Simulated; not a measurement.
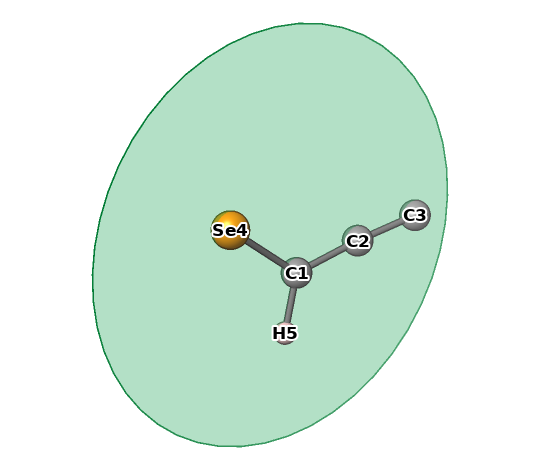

A disc through the centre of mass is drawn in. Depth is shown by fading: the farther an atom, the more it takes the colour of the background. The species has charge −1 and is a spin singlet. Computed geometry: PBE-D4/def2-SVPD optimisation. No frequency run is at hand to confirm it as a minimum.

> Is the plane of the disc a mirror plane of the structure?

Yes. The reflection leaves C1, C2, C3, Se4, H5 in place. The point group is Cs.

Cost: a run of the calculation behind this (5 atoms in its input) took 43 s of wall time on 2 threads of Intel Xeon Platinum 8259CL. The host was shared, so the time is rough. The program was a development build.
